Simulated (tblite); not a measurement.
## Run report: C7H14F2Si, geometry relaxation (part 1 of 2)

C7H14F2Si, computed with GFN2-xTB geometry optimisation, gas phase (tblite 0.8.0).

It belongs to a series of runs on one base structure; here: constitutional isomer.

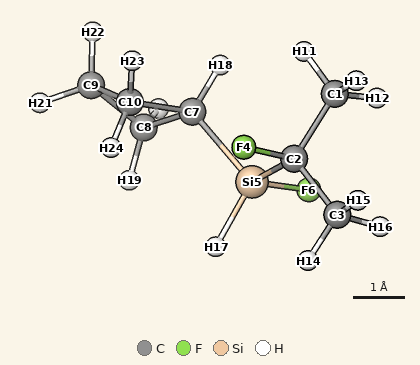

*The structure as given in the input (ball-and-stick view, seen at a tilt; atoms are numbered from 1 in the order of the input).*

Bond lengths as drawn: C–C 1.52 to 1.55 Å, C–F 1.38 Å, C–H 1.08 to 1.11 Å, C–Si 1.91 Å, F–Si 1.60 Å and H–Si 1.49 Å.

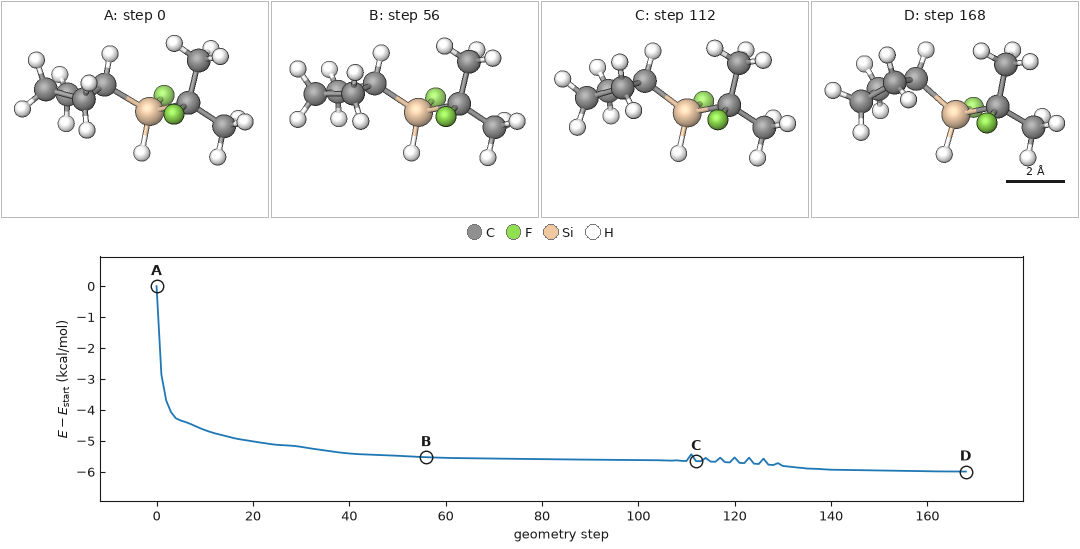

*Frames of the relaxation (ball-and-stick view, seen at a tilt) above the curves, on which the letters mark them (steps are counted from 0).*

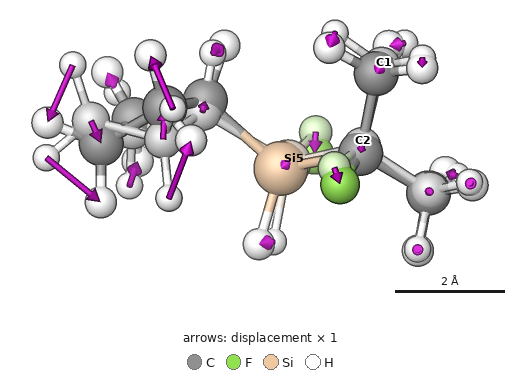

*Start (faint) and end (solid) with the displacements as pink arrows, at true length (ball-and-stick view, seen at a tilt). The two geometries are laid on each other by the best rigid fit.*

The energy falls by 5.99 kcal/mol in 168 geometry steps. Largest force component: 1 eV/Å at the start, 0.008 eV/Å at the end. The atom that moves furthest after the best rigid fit is H21 (1.30 Å). Largest moves by element: H 1.30 Å, C 0.59 Å, F 0.43 Å, Si 0.23 Å. Among the contacts that change: C2–F4 1.377 → 1.411 Å, Si5–H17 1.490 → 1.455 Å, Si5–F6 1.601 → 1.625 Å, C2–Si5 1.906 → 1.928 Å. Among the angles that change: C7–Si5–H17 110.9° → 115.4°, C8–C9–H21 116.5° → 112.6°, F6–Si5–H17 108.6° → 104.8°. (Atoms are counted from 1 in the order of the input.)

The input that produced these results follows, with the program's output.

## Input
```
{"job": {"kind": "relax", "xc": "GFN2-xTB", "basis": "xTB"}, "charge": 0, "multiplicity": 1}
C     -2.145100     1.025400     0.843900
C     -1.725600     0.345400    -0.463200
C     -2.946500    -0.161100    -1.207200
F     -1.146000     1.317700    -1.246500
Si    -0.409800    -1.007000    -0.196000
F     -1.006200    -2.100600     0.810200
C      1.145900    -0.221000     0.581500
C      2.417100    -1.110300     0.622800
C      3.229500     0.166600     0.350800
C      1.949100     0.741900    -0.309000
H     -1.303700     1.493500     1.348400
H     -2.629100     0.324100     1.543900
H     -2.869900     1.836300     0.643800
H     -2.675900    -0.567900    -2.192100
H     -3.650600     0.678600    -1.403400
H     -3.496200    -0.931000    -0.640500
H     -0.077800    -1.678200    -1.484000
H      0.907600     0.201600     1.566300
H      2.497400    -1.851200    -0.181200
H      2.625700    -1.606100     1.578400
H      4.089800     0.062600    -0.299200
H      3.525400     0.703400     1.261200
H      1.784200     1.816700    -0.129000
H      1.898900     0.540200    -1.392500
```

The first line tells a small driver script what to run in tblite; the rest is the geometry in Å.

Run as:
```bash
OMP_NUM_THREADS=1 python <driver script> task.json out
```

## The program's output
```
step      E/eV     max force
  0    -907.79167    1.398
  1    -907.91559    0.636
  2    -907.95189    0.434
  3    -907.96815    0.252
  4    -907.97674    0.167
  5    -907.97984    0.130
  6    -907.98196    0.120
  7    -907.98455    0.141
  8    -907.98762    0.136
  9    -907.99053    0.127
 10    -907.99315    0.119
 11    -907.99553    0.114
 12    -907.99759    0.108
 13    -907.99934    0.100
 14    -908.00097    0.098
 15    -908.00269    0.096
 16    -908.00442    0.106
 17    -908.00583    0.083
 18    -908.00694    0.075
 19    -908.00797    0.066
 20    -908.00906    0.084
 21    -908.01014    0.077
 22    -908.01116    0.068
 23    -908.01217    0.063
 24    -908.01315    0.087
 25    -908.01392    0.063
 26    -908.01439    0.045
 27    -908.01473    0.043
 28    -908.01515    0.064
 29    -908.01581    0.078
 30    -908.01674    0.064
 31    -908.01788    0.078
 32    -908.01898    0.073
 33    -908.01997    0.086
 34    -908.02090    0.077
 35    -908.02183    0.065
 36    -908.02278    0.067
 37    -908.02376    0.073
 38    -908.02465    0.078
 39    -908.02541    0.051
 40    -908.02604    0.048
 41    -908.02659    0.054
 42    -908.02700    0.047
 43    -908.02726    0.035
 44    -908.02744    0.039
 45    -908.02764    0.038
 46    -908.02791    0.048
 47    -908.02822    0.042
 48    -908.02854    0.042
 49    -908.02887    0.050
 50    -908.02922    0.053
 51    -908.02960    0.065
 52    -908.02999    0.044
 53    -908.03036    0.034
 54    -908.03061    0.041
 55    -908.03099    0.044
 56    -908.03128    0.039
 57    -908.03150    0.027
 58    -908.03171    0.036
 59    -908.03195    0.051
 60    -908.03219    0.043
 61    -908.03234    0.027
 62    -908.03244    0.022
 63    -908.03253    0.031
 64    -908.03264    0.033
 65    -908.03282    0.022
 66    -908.03288    0.017
 67    -908.03294    0.016
 68    -908.03301    0.018
 69    -908.03309    0.018
 70    -908.03317    0.019
 71    -908.03324    0.016
 72    -908.03331    0.016
 73    -908.03337    0.015
 74    -908.03344    0.020
 75    -908.03352    0.020
 76    -908.03360    0.021
 77    -908.03369    0.022
 78    -908.03378    0.022
 79    -908.03387    0.022
 80    -908.03396    0.022
 81    -908.03407    0.025
 82    -908.03417    0.021
 83    -908.03425    0.023
 84    -908.03433    0.022
 85    -908.03441    0.018
 86    -908.03447    0.015
 87    -908.03452    0.014
 88    -908.03456    0.013
 89    -908.03461    0.015
 90    -908.03467    0.018
 91    -908.03475    0.018
 92    -908.03480    0.011
 93    -908.03484    0.016
 94    -908.03487    0.012
 95    -908.03490    0.014
 96    -908.03495    0.014
 97    -908.03497    0.010
 98    -908.03502    0.012
 99    -908.03506    0.013
100    -908.03513    0.021
101    -908.03520    0.023
102    -908.03527    0.034
103    -908.03537    0.028
104    -908.03550    0.031
105    -908.03572    0.068
106    -908.03586    0.020
107    -908.03605    0.028
108    -908.03563    0.137
109    -908.03638    0.022
110    -908.03656    0.024
111    -908.02713    0.389
112    -908.03675    0.022
113    -908.03691    0.023
114    -908.03226    0.315
115    -908.03734    0.024
116    -908.03769    0.025
117    -908.03193    0.341
118    -908.03818    0.025
119    -908.03858    0.025
120    -908.03151    0.364
121    -908.03914    0.026
122    -908.03958    0.028
123    -908.03182    0.375
124    -908.04027    0.030
125    -908.04078    0.038
126    -908.03327    0.371
127    -908.04167    0.041
128    -908.04226    0.048
129    -908.03956    0.287
130    -908.04353    0.052
131    -908.04415    0.056
132    -908.04490    0.146
133    -908.04573    0.067
134    -908.04624    0.046
135    -908.04711    0.033
136    -908.04734    0.036
137    -908.04758    0.042
138    -908.04800    0.046
139    -908.04848    0.041
140    -908.04876    0.033
141    -908.04886    0.023
142    -908.04894    0.016
143    -908.04904    0.017
144    -908.04919    0.019
145    -908.04931    0.020
146    -908.04939    0.019
147    -908.04949    0.025
148    -908.04960    0.031
149    -908.04971    0.037
150    -908.04982    0.027
151    -908.04991    0.019
152    -908.05000    0.017
153    -908.05012    0.020
154    -908.05023    0.023
155    -908.05033    0.026
156    -908.05043    0.023
157    -908.05052    0.023
158    -908.05063    0.022
159    -908.05077    0.021
160    -908.05092    0.026
161    -908.05105    0.023
162    -908.05113    0.015
163    -908.05118    0.010
164    -908.05122    0.012
165    -908.05125    0.010
166    -908.05129    0.012
167    -908.05132    0.012
168    -908.05135    0.009
```

## Trajectory as extended XYZ (Å, eV, eV/Å), 9 of the 169 frames kept, from step=0 to step=168
```
24
Properties=species:S:1:pos:R:3:forces:R:3 step=0 energy=-907.79167
C    -2.1451    1.0254    0.8439   -0.6550   0.2750   0.3150
C    -1.7256    0.3454   -0.4632   -0.6760  -0.3780   0.8030
C    -2.9465   -0.1611   -1.2072   -0.9540   0.1230  -0.4830
F    -1.1460    1.3177   -1.2465    0.3430   0.6070  -0.5310
Si   -0.4098   -1.0070   -0.1960    1.0010   0.1850  -0.6330
F    -1.0062   -2.1006    0.8102   -0.2670  -0.3910   0.2620
C     1.1459   -0.2210    0.5815   -0.5570  -0.9510  -0.8600
C     2.4171   -1.1103    0.6228    0.2120   0.2440   0.9840
C     3.2295    0.1666    0.3508   -0.2610  -0.0950  -0.6620
C     1.9491    0.7419   -0.3090    0.5470   0.8950   0.6370
H    -1.3037    1.4935    1.3484    0.1280  -0.1250  -0.0720
H    -2.6291    0.3241    1.5439    0.3110   0.1660  -0.4330
H    -2.8699    1.8363    0.6438    0.2530  -0.3740  -0.0530
H    -2.6759   -0.5679   -2.1921    0.0200   0.0450   0.3890
H    -3.6506    0.6786   -1.4034    0.4040  -0.4480   0.1880
H    -3.4962   -0.9310   -0.6405    0.4310   0.3470  -0.1980
H    -0.0778   -1.6782   -1.4840   -0.2210   0.1400   0.5190
H     0.9076    0.2016    1.5663    0.3520  -0.0220  -0.2390
H     2.4974   -1.8512   -0.1812   -0.1840   0.3570   0.1690
H     2.6257   -1.6061    1.5784   -0.0880  -0.0010  -0.1930
H     4.0898    0.0626   -0.2992    0.2170  -0.0110  -0.0620
H     3.5254    0.7034    1.2612   -0.2200  -0.2060  -0.2680
H     1.7842    1.8167   -0.1290   -0.0590  -0.3610  -0.2200
H     1.8989    0.5402   -1.3925   -0.0780  -0.0220   0.6400
24
Properties=species:S:1:pos:R:3:forces:R:3 step=21 energy=-908.01014
C    -2.1554    1.0338    0.8334    0.0130  -0.0210  -0.0140
C    -1.7476    0.3682   -0.4774    0.0550  -0.0040  -0.0070
C    -2.9705   -0.1555   -1.2197    0.0310  -0.0020   0.0150
F    -1.1804    1.3769   -1.2879   -0.0120  -0.0500   0.0260
Si   -0.3930   -0.9949   -0.2447   -0.0610   0.0460  -0.0070
F    -1.0654   -2.0775    0.7655    0.0280   0.0430   0.0010
C     1.1573   -0.2563    0.5452   -0.0520  -0.0140   0.0040
C     2.4468   -1.0958    0.6769   -0.0430  -0.0100   0.0060
C     3.2568    0.1545    0.3147   -0.0080  -0.0240  -0.0240
C     1.9786    0.7816   -0.2502   -0.0480  -0.0010   0.0110
H    -1.2967    1.4858    1.3239    0.0240   0.0070  -0.0420
H    -2.5843    0.2898    1.4981   -0.0190  -0.0080   0.0010
H    -2.8911    1.8149    0.6472   -0.0090  -0.0170  -0.0040
H    -2.6873   -0.5713   -2.1832    0.0310   0.0210  -0.0140
H    -3.6820    0.6511   -1.3889   -0.0210  -0.0170   0.0190
H    -3.4402   -0.9370   -0.6304   -0.0300   0.0060   0.0110
H    -0.1950   -1.7553   -1.4700    0.0430   0.0160  -0.0070
H     0.9066    0.1575    1.5265    0.0190   0.0040   0.0120
H     2.5189   -1.8671   -0.0877   -0.0070   0.0010   0.0060
H     2.6359   -1.5467    1.6486   -0.0090   0.0100   0.0100
H     4.0803    0.0185   -0.3811    0.0530  -0.0010  -0.0040
H     3.6118    0.6804    1.1998    0.0320  -0.0140  -0.0320
H     1.7939    1.8290   -0.0264   -0.0100   0.0150   0.0310
H     1.8904    0.6354   -1.3246   -0.0020   0.0120   0.0000
```

Timing: the GFN2-xTB geometry optimisation behind this (24 atoms in its input) needed 3 s (wall time) on one thread of Arm Neoverse N1, with a peak memory of 0.18 GiB. The host was shared with other jobs, which can slow a run.
